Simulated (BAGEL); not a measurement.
**One shape, several levels: B2H2F4 ((F2B-mu-H)2)**

Wanted: a comparison of 4 runs (UHF/STO-3G, ROHF/6-31G*, UHF/6-31G*, ROHF/cc-pVDZ) of B2H2F4 ((F2B-mu-H)2). 

The results are computed with BAGEL 1.2.2.

1 further run of the same task is left out (set aside as unsound or not needed). Runs told in other sessions of the task aren't counted.

## (1) The system as given

B2H2F4 has 8 atoms, charge 0, and is taken as a triplet. The coordinates come from a GFN1-xTB relaxation. That shape belongs to the parent species and isn't relaxed for this state.

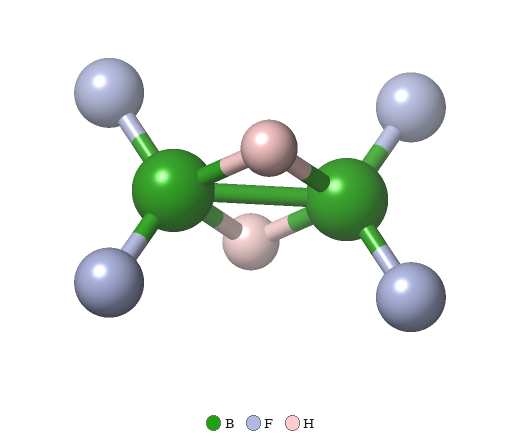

The structure, seen from a chosen angle (boron green, fluorine light blue, hydrogen pink).

## (2) A single-point energy at UHF/STO-3G (density fitting with qzvpp-jkfit) (run 1)

input.json reads:

```json
{ "bagel" : [

{
  "title" : "molecule",
  "basis" : "sto-3g",
  "df_basis" : "qzvpp-jkfit",
  "angstrom" : true,
  "geometry" : [
    { "atom" : "B", "xyz" : [      -0.568270,      -0.155940,       0.702050 ] },
    { "atom" : "F", "xyz" : [      -1.297360,      -1.270580,       0.750940 ] },
    { "atom" : "F", "xyz" : [      -0.704480,       0.741470,       1.677910 ] },
    { "atom" : "H", "xyz" : [       0.738370,      -0.454110,       0.513320 ] },
    { "atom" : "B", "xyz" : [       0.568480,       0.156040,      -0.702050 ] },
    { "atom" : "F", "xyz" : [       0.704650,      -0.741350,      -1.677960 ] },
    { "atom" : "F", "xyz" : [       1.297430,       1.270510,      -0.751080 ] },
    { "atom" : "H", "xyz" : [      -0.738820,       0.453960,      -0.513130 ] }
  ]
},

{
  "title" : "uhf",
  "nopen" : 2
},

{
  "title" : "print",
  "file" : "orbitals.molden",
  "orbitals" : true
}

]}
```

Started as:

```
BAGEL_NUM_THREADS=1 BAGEL input.json > input.out
```

Log:

```text
* using 1 threads per process

  ===============================================================
  ===============================================================

  *** Geometry ***

  { "atom" : "B", "xyz" : [     -1.073875,     -0.294684,      1.326682 ] },
  { "atom" : "F", "xyz" : [     -2.451655,     -2.401048,      1.419071 ] },
  { "atom" : "F", "xyz" : [     -1.331274,      1.401175,      3.170790 ] },
  { "atom" : "H", "xyz" : [      1.395317,     -0.858144,      0.970034 ] },
  { "atom" : "B", "xyz" : [      1.074272,      0.294873,     -1.326682 ] },
  { "atom" : "F", "xyz" : [      1.331596,     -1.400948,     -3.170885 ] },
  { "atom" : "F", "xyz" : [      2.451787,      2.400916,     -1.419335 ] },
  { "atom" : "H", "xyz" : [     -1.396167,      0.857860,     -0.969675 ] },

  Number of auxiliary basis functions:      494

  Since a DF basis is specified, we compute 2- and 3-index integrals:
    o Being stored without compression. Storage requirement is 0.004 GB

  Number of basis functions:       32
  Number of electrons      :       48

    * METHOD: MOLECULE                             0.18

  *** Open-shell HF ***

  === Nuclear Repulsion ===
   224.5177269072

      * DIIS with orbital gradients will be used.

  === UHF iteration (sto-3g) ===
      0       -441.65537942          0.04543518           0.05
      1       -441.81406804          0.01254244           0.05
      2       -441.82589729          0.00343745           0.05
      3       -441.82694354          0.00069126           0.05
      4       -441.82707178          0.00023059           0.05
      5       -441.82708975          0.00006923           0.05
      6       -441.82709218          0.00001270           0.05
      7       -441.82709236          0.00000497           0.05
      8       -441.82709240          0.00000235           0.05
      9       -441.82709241          0.00000090           0.05
     10       -441.82709241          0.00000077           0.05
     11       -441.82709242          0.00000057           0.05
     12       -441.82709242          0.00000039           0.05
     13       -441.82709242          0.00000027           0.05
     14       -441.82709242          0.00000013           0.05
     15       -441.82709242          0.00000008           0.05
     16       -441.82709242          0.00000006           0.05
     17       -441.82709242          0.00000004           0.05
     18       -441.82709242          0.00000003           0.05
     19       -441.82709242          0.00000003           0.05
     20       -441.82709242          0.00000002           0.05
     21       -441.82709242          0.00000001           0.05
     22       -441.82709242          0.00000001           0.05
    * SCF iteration converged.

    * S^2 (UHF) is 2.0112

    * Permanent dipole moment:
           (    0.001434,     0.000760,    -0.000493) a.u.

    * METHOD: UHF                                  1.22

    * METHOD: PRINT                                0.00

  ===============================================================
```

Wall time 1.5 s (1 thread of Arm Neoverse V1, shared host); peak memory 0.085 GiB.

## (3) A single-point energy at ROHF/6-31G(d) (density fitting with qzvpp-jkfit, spherical functions) (run 2)

input.json: that of step 2 with these lines changed.

```diff
@@ -4,5 +4,5 @@
   "title" : "molecule",
-  "basis" : "sto-3g",
+  "basis" : "6-31gs.json",
   "df_basis" : "qzvpp-jkfit",
-  "angstrom" : true,
+  "angstrom" : "true",
   "geometry" : [
@@ -20,3 +20,3 @@
 {
-  "title" : "uhf",
+  "title" : "rohf",
   "nopen" : 2
@@ -27,3 +27,3 @@
   "file" : "orbitals.molden",
-  "orbitals" : true
+  "orbitals" : "true"
 }
```

The basis set 6-31G* is read from a file made from the Basis Set Exchange's data (not shown).

Started as:

```
BAGEL_NUM_THREADS=1 BAGEL input.json > input.out
```

Log:

```text
* using 1 threads per process

  ===============================================================
  ===============================================================

  *** Geometry ***

  { "atom" : "B", "xyz" : [     -1.073875,     -0.294684,      1.326682 ] },
  { "atom" : "F", "xyz" : [     -2.451655,     -2.401048,      1.419071 ] },
  { "atom" : "F", "xyz" : [     -1.331274,      1.401175,      3.170790 ] },
  { "atom" : "H", "xyz" : [      1.395317,     -0.858144,      0.970034 ] },
  { "atom" : "B", "xyz" : [      1.074272,      0.294873,     -1.326682 ] },
  { "atom" : "F", "xyz" : [      1.331596,     -1.400948,     -3.170885 ] },
  { "atom" : "F", "xyz" : [      2.451787,      2.400916,     -1.419335 ] },
  { "atom" : "H", "xyz" : [     -1.396167,      0.857860,     -0.969675 ] },

  Number of auxiliary basis functions:      494

  Since a DF basis is specified, we compute 2- and 3-index integrals:
    o Being stored without compression. Storage requirement is 0.031 GB

  Number of basis functions:       88
  Number of electrons      :       48

    * METHOD: MOLECULE                             0.26

  *** Open-shell HF ***

  === Nuclear Repulsion ===
   224.5177269072

      * DIIS with orbital gradients will be used.

  === ROHF iteration (6-31gs.json) ===
      0       -447.67647722          0.05075512           0.17
      1       -447.87864647          0.03727025           0.16
      2       -447.96952479          0.02400041           0.16
      3       -448.04025209          0.00096748           0.15
      4       -448.04089871          0.00036338           0.15
      5       -448.04105304          0.00018535           0.16
      6       -448.04110937          0.00005759           0.16
      7       -448.04113747          0.00006979           0.16
      8       -448.04112515          0.00004134           0.16
      9       -448.04111898          0.00001977           0.16
     10       -448.04112103          0.00002119           0.16
     11       -448.04112193          0.00002262           0.16
     12       -448.04111759          0.00001326           0.16
     13       -448.04111672          0.00000648           0.16
     14       -448.04111680          0.00000349           0.16
     15       -448.04111686          0.00000227           0.16
[... 34 lines of this table left out ...]
     50       -448.04111673          0.00000003           0.17
     51       -448.04111673          0.00000002           0.17
     52       -448.04111673          0.00000002           0.16
     53       -448.04111673          0.00000002           0.16
     54       -448.04111673          0.00000002           0.16
     55       -448.04111673          0.00000002           0.16
     56       -448.04111673          0.00000001           0.16
     57       -448.04111673          0.00000001           0.16
    * SCF iteration converged.

    * S^2 (ROHF) is 2.0000

    * Permanent dipole moment:
           (    0.001001,    -0.000416,    -0.000801) a.u.

    * METHOD: ROHF                                 9.45

    * METHOD: PRINT                                0.02

  ===============================================================
```

Run time: 9.9 s. Hardware: 1 thread of Arm Neoverse V1, shared host; peak memory 0.12 GiB.

Run 3 isn't shown in full; the table further down has it.

## (4) The energy at ROHF/cc-pVDZ (density fitting with qzvpp-jkfit) (run 4)

calc.json reads:

```json
{ "bagel" : [

{
  "title" : "molecule",
  "basis" : "cc-pvdz.json",
  "df_basis" : "qzvpp-jkfit",
  "angstrom" : true,
  "geometry" : [
    { "atom" : "B", "xyz" : [      -0.568270,      -0.155940,       0.702050 ] },
    { "atom" : "F", "xyz" : [      -1.297360,      -1.270580,       0.750940 ] },
    { "atom" : "F", "xyz" : [      -0.704480,       0.741470,       1.677910 ] },
    { "atom" : "H", "xyz" : [       0.738370,      -0.454110,       0.513320 ] },
    { "atom" : "B", "xyz" : [       0.568480,       0.156040,      -0.702050 ] },
    { "atom" : "F", "xyz" : [       0.704650,      -0.741350,      -1.677960 ] },
    { "atom" : "F", "xyz" : [       1.297430,       1.270510,      -0.751080 ] },
    { "atom" : "H", "xyz" : [      -0.738820,       0.453960,      -0.513130 ] }
  ]
},

{
  "title" : "rohf",
  "nopen" : 2
},

{
  "title" : "print",
  "file" : "orbitals.molden",
  "orbitals" : true
}

]}
```

The basis set cc-pVDZ is read from a file made from the Basis Set Exchange's data (not shown).

Started as:

```
BAGEL_NUM_THREADS=1 BAGEL calc.json > calc.out
```

Log:

```text
* using 1 threads per process

  ===============================================================
  ===============================================================

  *** Geometry ***

  { "atom" : "B", "xyz" : [     -1.073875,     -0.294684,      1.326682 ] },
  { "atom" : "F", "xyz" : [     -2.451655,     -2.401048,      1.419071 ] },
  { "atom" : "F", "xyz" : [     -1.331274,      1.401175,      3.170790 ] },
  { "atom" : "H", "xyz" : [      1.395317,     -0.858144,      0.970034 ] },
  { "atom" : "B", "xyz" : [      1.074272,      0.294873,     -1.326682 ] },
  { "atom" : "F", "xyz" : [      1.331596,     -1.400948,     -3.170885 ] },
  { "atom" : "F", "xyz" : [      2.451787,      2.400916,     -1.419335 ] },
  { "atom" : "H", "xyz" : [     -1.396167,      0.857860,     -0.969675 ] },

  Number of auxiliary basis functions:      494

  Since a DF basis is specified, we compute 2- and 3-index integrals:
    o Being stored without compression. Storage requirement is 0.035 GB

  Number of basis functions:       94
  Number of electrons      :       48

    * METHOD: MOLECULE                             0.26

  *** Open-shell HF ***

  === Nuclear Repulsion ===
   224.5177269072

      * DIIS with orbital gradients will be used.

  === ROHF iteration (cc-pvdz.json) ===
      0       -447.73440854          0.03438646           0.18
      1       -447.92791765          0.02686550           0.18
      2       -448.01162202          0.01715090           0.18
      3       -448.07977817          0.00092190           0.18
      4       -448.08022571          0.00029342           0.18
      5       -448.08035105          0.00013313           0.18
      6       -448.08038680          0.00005931           0.18
      7       -448.08040499          0.00006704           0.18
      8       -448.08039855          0.00004815           0.18
      9       -448.08039268          0.00002689           0.18
     10       -448.08039210          0.00002367           0.18
     11       -448.08039343          0.00002527           0.18
     12       -448.08039118          0.00001621           0.18
     13       -448.08038986          0.00000759           0.18
     14       -448.08038974          0.00000402           0.18
     15       -448.08039013          0.00000485           0.18
[... 61 lines of this table left out ...]
     77       -448.08039003          0.00000002           0.18
     78       -448.08039003          0.00000001           0.18
     79       -448.08039003          0.00000001           0.18
     80       -448.08039003          0.00000001           0.18
     81       -448.08039003          0.00000001           0.18
     82       -448.08039003          0.00000001           0.18
     83       -448.08039003          0.00000001           0.17
     84       -448.08039003          0.00000001           0.17
    * SCF iteration converged.

    * S^2 (ROHF) is 2.0000

    * Permanent dipole moment:
           (    0.001203,    -0.000381,    -0.000979) a.u.

    * METHOD: ROHF                                15.54

    * METHOD: PRINT                                0.02

  ===============================================================
```

Wall time 16 s (1 thread of Arm Neoverse V1, shared host); peak memory 0.13 GiB.

## (5) The series

| run | level | energy (Eh) | dipole moment (D) | ⟨S²⟩ | wall time |
| --- | --- | --- | --- | --- | --- |
| 1 | UHF/STO-3G (density fitting with qzvpp-jkfit) | -441.827092 | 0.00 | 2.011 | 1.5 s |
| 2 | ROHF/6-31G* (density fitting with qzvpp-jkfit, spherical functions) | -448.041117 | 0.00 | 2.000 | 9.9 s |
| 3 | UHF/6-31G* (density fitting with qzvpp-jkfit, spherical functions) | -448.047621 | 0.00 | 2.019 | 15 s |
| 4 | ROHF/cc-pVDZ (density fitting with qzvpp-jkfit) | -448.080390 | 0.00 | 2.000 | 16 s |

## (6) Outcome

```
            quantity          value
 run 4: total energy  -448.08039 Eh
run 4: dipole moment         0.00 D
         run 4: ⟨S²⟩          2.000
```

**Reading.** In run 1 the basis is minimal, so the values are rough. All runs together took 42 s, the longest 16 s.
